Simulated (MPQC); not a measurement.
# InCl (SMILES [Cl][In]): UG96LYP/3-21G

Aim: the energy change on altering one bond length of InCl at UG96LYP/3-21G, from 2 runs. 

The results are computed with MPQC 2.3.1.

4 further runs of the same task are left out: 4 set aside as unsound or not needed.

**1. The molecule**

InCl has 2 atoms, charge 0, and is taken as a singlet. As SMILES, `[Cl][In]`. Geometry: a GFN2-xTB relaxation, a rough one for these elements and not checked as a minimum.

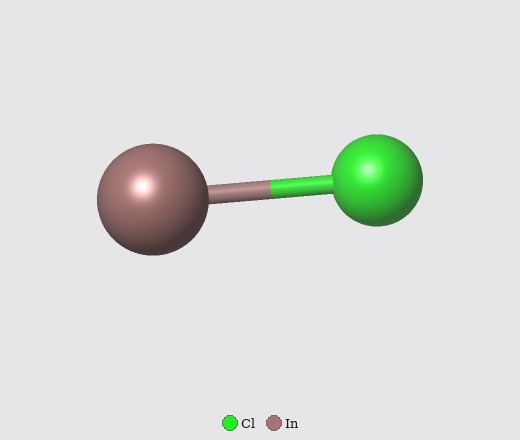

The structure, seen from a chosen angle (chlorine green, indium brown).

**2. The energy at UG96LYP/3-21G**

Input file mol.in:

```
% ClIn
molecule<Molecule>: (
  symmetry = c1
  unit = angstrom
  { atoms geometry } = {
    Cl [ 0.000000     0.000000     0.000000 ]
    In [ 0.000000     0.000000     2.385660 ]
  }
)
basis<GaussianBasisSet>: (
  name = "3-21G"
  molecule = $:molecule
  basisdir = "."
  puream = yes
)
mpqc: (
  checkpoint = no
  savestate = no
  restart = no
  do_energy = yes
  do_gradient = no
  optimize = no
  mole<UKS>: (
    molecule = $:molecule
    basis = $:basis
    total_charge = 0
    multiplicity = 1
    memory = 1000000000
    print_evals = yes
    maxiter = 60
    functional<StdDenFunctional>: ( name = "G96LYP" )
    integrator<RadialAngularIntegrator>: ( grid = coarse )
  )
)
```

The basis set 3-21G is read from a file made from the Basis Set Exchange's data (not shown).

Command:

```console
mpqc -o mol.out mol.in
```

The log of the run:

```text
MPQC: Massively Parallel Quantum Chemistry
[...]
  USCF::init: total charge = 0
[...]
  WARNING: BeckeIntegrationWeight usually uses the atomic maximum
           probability radius, however this is not available for
[...]
  Integrated electron density error = -0.003422300146
  iter     1 energy = -6170.4254100047 delta = 4.15821e-01
[...]
  Integrated electron density error = -0.000285795885
  iter    15 energy = -6175.7848468582 delta = 4.23817e-06
  Integrated electron density error = -0.000285785654
  iter    16 energy = -6175.7848468708 delta = 8.43005e-06
  Integrated electron density error = -0.000285782328
  iter    17 energy = -6175.7848468869 delta = 2.62925e-06
  Integrated electron density error = -0.000285781494
  iter    18 energy = -6175.7848468905 delta = 1.28381e-06
[...]
  <S^2>      = -0.000000
  total scf energy = -6175.7848468905
Value of the MolecularEnergy: -6175.7848468905
[...]
        symmetry = c1
[...]
        nbasis = 44
[...]
      nalpha = 33
      nbeta = 33
[...]
```

Wall time 3.3 s (1 thread of Arm Neoverse V2, shared host).

**3. The distorted shape**

Input file run.in:

```
% emacs should use -*- KeyVal -*- mode
molecule<Molecule>: (
    symmetry = c1
    unit = angstrom
    { atoms geometry } = {
        Cl [ 0.000000     0.000000    -1.192840 ]
        In [ 0.000000     0.000000     2.385660 ]
    }
)
basis<GaussianBasisSet>: (
    name = "3-21G"
    molecule = $:molecule
    basisdir = "."
    puream = yes
)
mpqc: (
    checkpoint = no
    savestate = no
    restart = no
    do_energy = yes
    do_gradient = no
    optimize = no
    mole<UKS>: (
        molecule = $:molecule
        basis = $:basis
        total_charge = 0
        multiplicity = 1
        memory = 1000000000
        print_evals = yes
        maxiter = 60
        functional<StdDenFunctional>: ( name = "G96LYP" )
        integrator<RadialAngularIntegrator>: ( grid = coarse )
    )
)
```

The basis set 3-21G is read from a file made from the Basis Set Exchange's data (not shown).

Command:

```console
mpqc run.in > run.out
```

The log of the run:

```text
MPQC: Massively Parallel Quantum Chemistry
[...]
  USCF::init: total charge = 0
[...]
  WARNING: BeckeIntegrationWeight usually uses the atomic maximum
           probability radius, however this is not available for
[...]
  Integrated electron density error = 0.002467033049
  iter     1 energy = -6164.5509441175 delta = 4.18565e-01
[...]
  Integrated electron density error = -0.002840329116
  iter    34 energy = -6175.7309767145 delta = 2.04128e-06
  Integrated electron density error = -0.002840307826
  iter    35 energy = -6175.7309766859 delta = 1.77303e-06
  Integrated electron density error = -0.002840297385
  iter    36 energy = -6175.7309766927 delta = 1.45465e-06
  Integrated electron density error = -0.002840283780
  iter    37 energy = -6175.7309767151 delta = 1.03152e-06
[...]
  <S^2>      = -0.000000
  total scf energy = -6175.7309767151
Value of the MolecularEnergy: -6175.7309767151
[...]
        symmetry = c1
[...]
        nbasis = 44
[...]
      nalpha = 33
      nbeta = 33
[...]
```

Run time: 5.7 s. Hardware: 1 thread of Arm Neoverse V2, shared host.

**4. Summary of results**

Level: UG96LYP/3-21G.

| quantity | value |
| --- | --- |
| first shape: total energy | -6175.78485 Eh |
| distorted shape: total energy | -6175.73098 Eh |
| energy change with the Cl1–In2 bond stretched from 2.386 to 3.579 Å | 1.466 eV |

In words: With the Cl1–In2 bond stretched from 2.386 to 3.579 Å the energy rises by 1.47 eV (141 kJ/mol). The first shape isn't relaxed at this level, so the change isn't measured from a minimum. Relativity is left out (first shape) although the molecule holds a heavy atom. Relativity is left out (distorted shape) although the molecule holds a heavy atom.
